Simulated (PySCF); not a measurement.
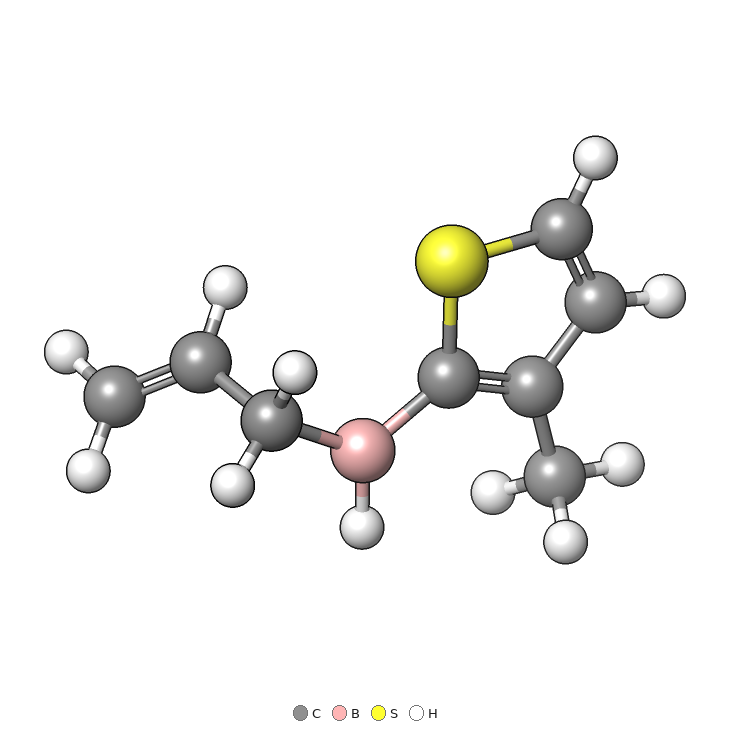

Computed geometry: GFN2-xTB optimisation. No frequency run is at hand to confirm it as a minimum. Properties computed with PBE0/pcSseg-1, gas phase (PySCF 2.14.0).

Computed properties:

The species is C8H11BS (`C=CCBc1sccc1C`).
- dipole moment: 1.88 D
- HOMO energy (Kohn–Sham orbital): −6.99 eV
- LUMO energy (Kohn–Sham orbital): −1.89 eV
- HOMO–LUMO gap: 5.09 eV

The geometry is semi-empirical. Around B such bond lengths and angles can be off by a tenth of an ångström or more and by several degrees, and values that hang on the shape move with them.

Time and hardware: the PBE0/pcSseg-1 NMR shielding run behind this (21 atoms in its input) took 3.2 min of wall time on one thread of Intel Xeon at 2.5 GHz, with a peak memory of 1 GiB. The host was shared, so the time is rough.
